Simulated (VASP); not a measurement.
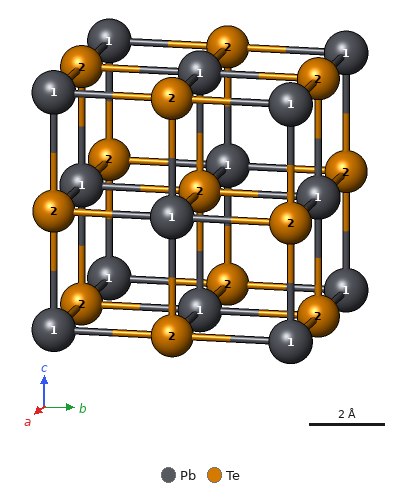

Figure 1. The structure (ball-and-stick view of the cell 4 times as large as that of the calculation, set on its symmetry axes, seen slightly off an axis; atoms are numbered from 1 in the order of the input).

## Run report: PbTe, potential calculation

PbTe (2 atoms in the cell), computed with Kohn-Sham DFT of a periodic cell, r2SCAN, VASP PAW PBE potentials, recommended, no spin polarisation (VASP 6.6.1).

The structure was built on a prototype by a generator; it need not be a known phase.

**INCAR**
```
SYSTEM = TePb
ALGO     = Normal         ! electronic algorithm
EDIFF    = 1E-7           ! SCF threshold, eV
ENCUT    = 520            ! plane-wave cutoff, eV
ISIF     = 2              ! what is computed and relaxed
ISMEAR   = 0              ! smearing method
LASPH    = .TRUE.         ! aspherical terms in the spheres
LCHARG   = .TRUE.         ! write CHGCAR
LMIXTAU  = .TRUE.       
LREAL    = .FALSE.        ! projectors in reciprocal space
LVHAR    = .TRUE.       
LWAVE    = .FALSE.        ! write WAVECAR
METAGGA  = R2SCAN         ! meta-GGA
NELM     = 100            ! most SCF steps
PREC     = Accurate       ! precision mode
SIGMA    = 0.02           ! smearing width, eV
```

**KPOINTS**
```
k-points
0
G
  10 10 10
  0 0 0
```

**POSCAR**
```
TePb                                    
1.0
    0.0000000000      3.2673791032      3.2673791032
    3.2673791032      0.0000000000      3.2673791032
    3.2673791032      3.2673791032     -0.0000000000
  Pb              Te            
     1     1
Direct
     0.0000000000000000    0.0000000000000000    0.0000000000000000
     0.5000000000000000    0.5000000000000000    0.5000000000000000
```

Hardware: 1 thread of Intel Xeon (Granite Rapids), 64 GiB of memory available, shared host.

Launched with:
```bash
cat potpaw_PBE.64/Pb_d/POTCAR potpaw_PBE.64/Te/POTCAR > POTCAR
mpirun -np 1 vasp_std > vasp.out
```

**OSZICAR**
```
N       E                     dE             d eps       ncg     rms          rms(c)
DAV:   1     0.773760120887E+02    0.77376E+02   -0.94137E+03  1316   0.141E+03
DAV:   2    -0.754902602679E+02   -0.15287E+03   -0.14995E+03  1370   0.345E+02
DAV:   3    -0.868112199305E+02   -0.11321E+02   -0.11202E+02  1790   0.996E+01
DAV:   4    -0.870856891048E+02   -0.27447E+00   -0.27440E+00  1504   0.191E+01
DAV:   5    -0.870964697146E+02   -0.10781E-01   -0.10781E-01  1872   0.342E+00    0.313E+00
DAV:   6    -0.826413543410E+02    0.44551E+01   -0.19343E+00  1562   0.270E+01    0.270E+00
DAV:   7    -0.825956866723E+02    0.45668E-01   -0.72628E-01  1316   0.929E+00    0.163E+00
DAV:   8    -0.825994293765E+02   -0.37427E-02   -0.79754E-01  1316   0.529E+00    0.633E-01
DAV:   9    -0.826680478042E+02   -0.68618E-01   -0.65749E-02  1358   0.228E+00    0.570E-01
DAV:  10    -0.826313408373E+02    0.36707E-01   -0.39731E-02  1352   0.150E+00    0.970E-01
DAV:  11    -0.827008295829E+02   -0.69489E-01   -0.22237E-01  1316   0.312E+00    0.213E-01
DAV:  12    -0.827021015499E+02   -0.12720E-02   -0.12407E-02  1496   0.816E-01    0.142E-01
DAV:  13    -0.827035613228E+02   -0.14598E-02   -0.35735E-04  1478   0.168E-01    0.132E-01
DAV:  14    -0.827031152080E+02    0.44611E-03   -0.50071E-04  1328   0.296E-01    0.222E-01
DAV:  15    -0.827061285055E+02   -0.30133E-02   -0.29530E-03  1322   0.645E-01    0.628E-02
DAV:  16    -0.827063144689E+02   -0.18596E-03   -0.53056E-04  1454   0.225E-01    0.102E-01
DAV:  17    -0.827063304149E+02   -0.15946E-04   -0.36096E-05  1472   0.393E-02    0.808E-02
DAV:  18    -0.827063154418E+02    0.14973E-04   -0.13562E-05  1532   0.557E-02    0.415E-02
DAV:  19    -0.827063290063E+02   -0.13564E-04   -0.27356E-05  1316   0.614E-02    0.778E-03
DAV:  20    -0.827063311140E+02   -0.21076E-05   -0.44575E-06  1352   0.214E-02    0.651E-03
DAV:  21    -0.827063314409E+02   -0.32694E-06   -0.89572E-07  1442   0.806E-03    0.640E-03
DAV:  22    -0.827063331865E+02   -0.17456E-05   -0.98667E-07  1328   0.920E-03    0.991E-04
DAV:  23    -0.827063332579E+02   -0.71389E-07   -0.97643E-08   940   0.337E-03
   1 F= -.82706333E+02 E0= -.82706333E+02  d E =-.291124E-17
```

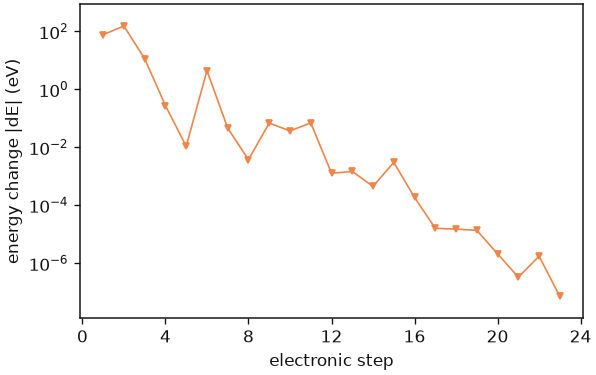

Figure 2. Convergence of the self-consistent field: energy change |dE| against the electronic step. It takes 23 electronic steps. The density is held fixed in the first few steps, and dE rises again when its update begins.

**Parts of OUTCAR**
```
SYSTEM = TePb
   EDIFF = 1E-7
   ENCUT = 520
   ISIF = 2
   ISMEAR = 0
   LASPH = .TRUE.
   LREAL = .FALSE.
   METAGGA = R2SCAN
   NELM = 100
   PREC = Accurate

 ion  position               nearest neighbor table
   1  0.000  0.000  0.000-   2 3.27   2 3.27   2 3.27   2 3.27   2 3.27   2 3.27
   2  0.500  0.500  0.500-   1 3.27   1 3.27   1 3.27   1 3.27   1 3.27   1 3.27

  LATTYP: Found a face centered cubic cell.
 ALAT       =     6.5347582064

  Lattice vectors:

 A1 = (   0.0000000000,   3.2673791032,   3.2673791032)
 A2 = (   3.2673791032,   0.0000000000,   3.2673791032)
 A3 = (   3.2673791032,   3.2673791032,   0.0000000000)

Analysis of symmetry for initial positions (statically):
=====================================================================
 Subroutine PRICEL returns:
 Original cell was already a primitive cell.

 Routine SETGRP: Setting up the symmetry group for a
 face centered cubic supercell.

 Subroutine GETGRP returns: Found 48 space group operations
 (whereof 48 operations were pure point group operations)
 out of a pool of 48 trial point group operations.

The static configuration has the point symmetry O_h .

Analysis of symmetry for dynamics (positions and initial velocities):
=====================================================================
 Subroutine PRICEL returns:
 Original cell was already a primitive cell.

 Routine SETGRP: Setting up the symmetry group for a
 face centered cubic supercell.

 Subroutine GETGRP returns: Found 48 space group operations
 (whereof 48 operations were pure point group operations)
 out of a pool of 48 trial point group operations.

The dynamic configuration has the point symmetry O_h .

 Subroutine INISYM returns: Found 48 space group operations
 (whereof 48 operations are pure point group operations),
 and found     1 'primitive' translations

----------------------------------------------------------------------------------------

                                     Primitive cell

  volume of cell :      69.7636

  direct lattice vectors                    reciprocal lattice vectors
     0.000000000  3.267379103  3.267379103    -0.153027850  0.153027850  0.153027850
     3.267379103  0.000000000  3.267379103     0.153027850 -0.153027850  0.153027850
     3.267379103  3.267379103  0.000000000     0.153027850  0.153027850 -0.153027850

  length of vectors
     4.620771841  4.620771841  4.620771841     0.265052012  0.265052012  0.265052012

  position of ions in fractional coordinates (direct lattice)
     0.000000000  0.000000000  0.000000000
     0.500000000  0.500000000  0.500000000

  ion indices of the primitive-cell ions
   primitive index   ion index
                 1           1
                 2           2

----------------------------------------------------------------------------------------

 KPOINTS: k-points

Automatic generation of k-mesh.
 Grid dimensions read from file:
 generate k-points for:   10   10   10

 Generating k-lattice:

  Cartesian coordinates                     Fractional coordinates (reciprocal lattice)
    -0.015302785  0.015302785  0.015302785     0.100000000  0.000000000  0.000000000
     0.015302785 -0.015302785  0.015302785     0.000000000  0.100000000  0.000000000
     0.015302785  0.015302785 -0.015302785     0.000000000  0.000000000  0.100000000

  Length of vectors
     0.026505201  0.026505201  0.026505201

  Shift w.r.t. Gamma in fractional coordinates (k-lattice)
     0.000000000  0.000000000  0.000000000

 Subroutine IBZKPT returns following result:
 ===========================================

 Found     47 irreducible k-points:

 Following reciprocal coordinates:
            Coordinates               Weight
  0.000000  0.000000  0.000000      1.000000
  0.100000  0.000000  0.000000      8.000000
  0.200000  0.000000  0.000000      8.000000
  0.300000  0.000000  0.000000      8.000000
  0.400000  0.000000  0.000000      8.000000
  0.500000  0.000000  0.000000      4.000000
  0.100000  0.100000  0.000000      6.000000
  0.200000  0.100000  0.000000     24.000000
  0.300000  0.100000  0.000000     24.000000
  0.400000  0.100000  0.000000     24.000000
  0.500000  0.100000  0.000000     24.000000
 -0.400000  0.100000  0.000000     24.000000
 -0.300000  0.100000  0.000000     24.000000
 -0.200000  0.100000  0.000000     24.000000
 -0.100000  0.100000  0.000000     12.000000
  0.200000  0.200000  0.000000      6.000000
  0.300000  0.200000  0.000000     24.000000
  0.400000  0.200000  0.000000     24.000000
  0.500000  0.200000  0.000000     24.000000
 -0.400000  0.200000  0.000000     24.000000
 -0.300000  0.200000  0.000000     24.000000
 -0.200000  0.200000  0.000000     12.000000
  0.300000  0.300000  0.000000      6.000000
  0.400000  0.300000  0.000000     24.000000
 [... further k-points ...]
   k-points           NKPTS =     47   k-points in BZ     NKDIM =     47   number of bands    NBANDS=     14
   number of dos      NEDOS =    301   number of ions     NIONS =      2
   total plane-waves  NPLWV =  46656
   dimension x,y,z NGX =    36 NGY =   36 NGZ =   36
   dimension x,y,z NGXF=    72 NGYF=   72 NGZF=   72
   ions per type =               1   1
   NGX,Y,Z   is equivalent  to a cutoff of  12.95, 12.95, 12.95 a.u.
   NGXF,Y,Z  is equivalent  to a cutoff of  25.90, 25.90, 25.90 a.u.
 SYSTEM =  TePb
   PREC   = accura    normal or accurate (medium, high low for compatibility)
   ISTART =      0    job   : 0-new  1-cont  2-samecut
   ICHARG =      2    charge: 1-file 2-atom 10-const
   ISPIN  =      1    spin polarized calculation?
   LNONCOLLINEAR =      F non collinear calculations
   LSORBIT =      F    spin-orbit coupling
   LASPH  =      T    aspherical Exc in radial PAW
   ENCUT  =  520.0 eV  38.22 Ry    6.18 a.u.   8.59  8.59  8.59*2*pi/ulx,y,z
   NELM   =    100;   NELMIN=  2; NELMDL= -5     # of ELM steps
   EDIFF  = 0.1E-06   stopping-criterion for ELM
   LREAL  =      F    real-space projection
   EDIFFG = 0.1E-05   stopping-criterion for IOM
   NSW    =      0    number of steps for IOM
   IBRION =     -1    ionic relax: 0-MD 1-quasi-New 2-CG
   NFREE  =      0    steps in history (QN), initial steepest desc. (CG)
   ISIF   =      2    stress and relaxation
   ISYM   =      2    0-nonsym 1-usesym 2-fastsym
   POTIM  = 0.5000    time-step for ionic-motion
   TEBEG  =    0.0;   TEEND  =   0.0 temperature during run
   PSTRESS=    0.0 pullay stress
   NELECT =      20.0000    total number of electrons
   NUPDOWN=      -1.0000    fix difference up-down
   EMIN   =  10.00;   EMAX   =-10.00  energy-range for DOS
   EFERMI =   0.00;   METHOD = LEGACY
   ISMEAR =     0;   SIGMA  =   0.02  broadening in eV -4-tet -1-fermi 0-gaus
   EFERMI_NEDOS =   21; number of points for ismear=-14 and -15
   IALGO  =     38    algorithm
   IMIX   =      4    mixing-type and parameters
     AMIX     =   0.40;   BMIX     =  1.00
     AMIX_MAG =   1.60;   BMIX_MAG =  1.00
  volume/ion in A,a.u.               =      34.88       235.39
  Fermi-wavevector in a.u.,A,eV,Ry     =   1.079465  2.039893 15.854122  1.165245
  Thomas-Fermi vector in A             =   2.215431
   LORBIT       =      0    0 simple, 1 ext, 2 COOP (PROOUT), +10 PAW based schemes
   METAGGA = R2SCAN    functional components
   LHFCALC =     F    Hartree Fock is set to
   AEXX    =    0.0000 exact exchange contribution
   IVDW    =     0    specifies the selected vdW correction
   LEPSILON=     F    determine dielectric tensor
   LRPA    =     F    only Hartree local field effects (RPA)
 non-spin polarized calculation
 Gauss-broadening in eV      SIGMA  =   0.02
  energy-cutoff  :      520.00
  volume of cell :       69.76
 maximum number of plane-waves:      1901
 NGX is ok and might be reduce to    36
   NGX = 17   NGY = 17   NGZ = 17

 number of electron      20.0000002 magnetization

 Free energy of the ion-electron system (eV)
  ---------------------------------------------------
  ext. energy  EPLUGINS =         0.00000000
  ---------------------------------------------------
  free energy    TOTEN  =       -82.70633326 eV

  energy without entropy =      -82.70633326  energy(sigma->0) =      -82.70633326

 E-fermi :   5.1828     XC(G=0):  -9.6547     alpha+bet :-10.4625

 val. band max:        5.0726122999   @ k =   0.5000   0.0000   0.0000
 cond. band min:       6.1651120609   @ k =   0.5000   0.0000   0.0000
 fundamental gap:      1.0924997610
 Fermi energy:         5.1828340829

 k-point     1 :       0.0000    0.0000    0.0000
  band No.  band energies     occupation
      1     -12.2427      2.00000
      2     -12.2427      2.00000
      3     -12.2336      2.00000
      4     -12.2336      2.00000
      5     -12.2336      2.00000
      6      -7.1518      2.00000
      7      -0.6452      2.00000
      8       3.7177      2.00000
      9       3.7177      2.00000
     10       3.7177      2.00000
     11       9.3903      0.00000
     12       9.3903      0.00000
     13       9.3903      0.00000
     14      11.3390      0.00000

 k-point     2 :       0.1000    0.0000    0.0000
  band No.  band energies     occupation
      1     -12.2438      2.00000
      2     -12.2438      2.00000
      3     -12.2333      2.00000
      4     -12.2324      2.00000
      5     -12.2324      2.00000
      6      -7.0656      2.00000
      7      -0.9353      2.00000
      8       3.7442      2.00000
      9       3.7442      2.00000
     10       3.8880      2.00000
     11       8.8738      0.00000
     12       8.9813      0.00000
     13       8.9813      0.00000
     14      11.2044      0.00000

 k-point     3 :       0.2000    0.0000    0.0000
  band No.  band energies     occupation
      1     -12.2472      2.00000
      2     -12.2472      2.00000
      3     -12.2328      2.00000
      4     -12.2288      2.00000
      5     -12.2288      2.00000
      6      -6.8135      2.00000
      7      -1.6435      2.00000
      8       3.8253      2.00000
      9       3.8253      2.00000
     10       4.2532      2.00000
     11       7.9399      0.00000
     12       8.1695      0.00000
     13       8.1695      0.00000
     14      11.2732      0.00000

 k-point     4 :       0.3000    0.0000    0.0000
  band No.  band energies     occupation
      1     -12.2516      2.00000
      2     -12.2516      2.00000
      3     -12.2320      2.00000
      4     -12.2240      2.00000
      5     -12.2240      2.00000
      6      -6.4220      2.00000
      7      -2.5007      2.00000
      8       3.9561      2.00000
      9       3.9561      2.00000
     10       4.6199      2.00000
     11       7.0802      0.00000
     12       7.3788      0.00000
     13       7.3788      0.00000
     14      11.8404      0.00000

 k-point     5 :       0.4000    0.0000    0.0000
  band No.  band energies     occupation
      1     -12.2553      2.00000
      2     -12.2553      2.00000
      3     -12.2315      2.00000
      4     -12.2200      2.00000
      5     -12.2200      2.00000
      6      -5.9736      2.00000
      7      -3.2755      2.00000
      8       4.1011      2.00000
      9       4.1011      2.00000
     10       4.9224      2.00000
     11       6.4377      0.00000
     12       6.7999      0.00000
     13       6.7999      0.00000
     14      12.8782      0.00000

 [... the levels of 18 k-points are left out ...]

 k-point    24 :       0.4000    0.3000    0.0000
  band No.  band energies     occupation
      1     -12.2836      2.00000
      2     -12.2390      2.00000
      3     -12.2369      2.00000
      4     -12.2167      2.00000
      5     -12.2158      2.00000
      6      -5.9060      2.00000
      7      -2.4347      2.00000
      8       2.0364      2.00000
      9       2.6377      2.00000
     10       2.7085      2.00000
     11       9.2154      0.00000
     12       9.7474      0.00000
     13       9.9241      0.00000
     14      10.1241      0.00000

 [... further k-points ...]

------------------------ aborting loop because EDIFF is reached ----------------------------------------

  FORCE on cell =-STRESS in cart. coord.  units (eV):
  Direction    XX          YY          ZZ          XY          YZ          ZX
  --------------------------------------------------------------------------------------
  -------------------------------------------------------------------------------------
  Total       -0.0070784     -0.0070784     -0.0070784      0.0000000     -0.0000000      0.0000000
  in kB       -0.1625616     -0.1625616     -0.1625616      0.0000000     -0.0000000      0.0000000
  external PRESSURE =      -0.1625616 kB  Pullay stress =       0.0000000 kB

 VOLUME and BASIS-vectors are now :
 -----------------------------------------------------------------------------
  energy-cutoff  :      520.00
  volume of cell :       69.76
      direct lattice vectors                 reciprocal lattice vectors
     0.000000000  3.267379103  3.267379103    -0.153027850  0.153027850  0.153027850
     3.267379103  0.000000000  3.267379103     0.153027850 -0.153027850  0.153027850
     3.267379103  3.267379103  0.000000000     0.153027850  0.153027850 -0.153027850

 POSITION                                       TOTAL-FORCE (eV/Angst)
 -----------------------------------------------------------------------------------
      0.00000      0.00000      0.00000        -0.000000      0.000000     -0.000000
      3.26738      3.26738      3.26738         0.000000      0.000000      0.000000
 -----------------------------------------------------------------------------------
    total drift:                               -0.000000      0.000000      0.000000

  FREE ENERGIE OF THE ION-ELECTRON SYSTEM (eV)
  ---------------------------------------------------
  free  energy   TOTEN  =       -82.7063332579 eV

  energy  without entropy=      -82.7063332579  energy(sigma->0) =      -82.70633326
```

**CONTCAR**
```
TePb
   1.00000000000000
     0.0000000000000000    3.2673791032000001    3.2673791032000001
     3.2673791032000001    0.0000000000000000    3.2673791032000001
     3.2673791032000001    3.2673791032000001    0.0000000000000000
  Pb              Te
     1     1
Direct
     0.0000000000000000    0.0000000000000000    0.0000000000000000
     0.5000000000000000    0.5000000000000000    0.5000000000000000

  0.00000000E+00  0.00000000E+00  0.00000000E+00
  0.00000000E+00  0.00000000E+00  0.00000000E+00
```

**Key numbers**

```csv
quantity,value
outcome,converged
space group (tolerance 0.01 Å),Fm-3m (225)
electrons treated,20
free energy,−82.7063 eV
Fermi energy of the self-consistent step,5.183 eV
gap on the k-point mesh,1.09 eV
pressure,−0.02 GPa
largest force (length of the vector),under 0.001 eV/Å
wall time,1.8 min
peak memory,0.24 GiB
```

**Remarks**

Spin–orbit coupling is left out, which matters for Pb.
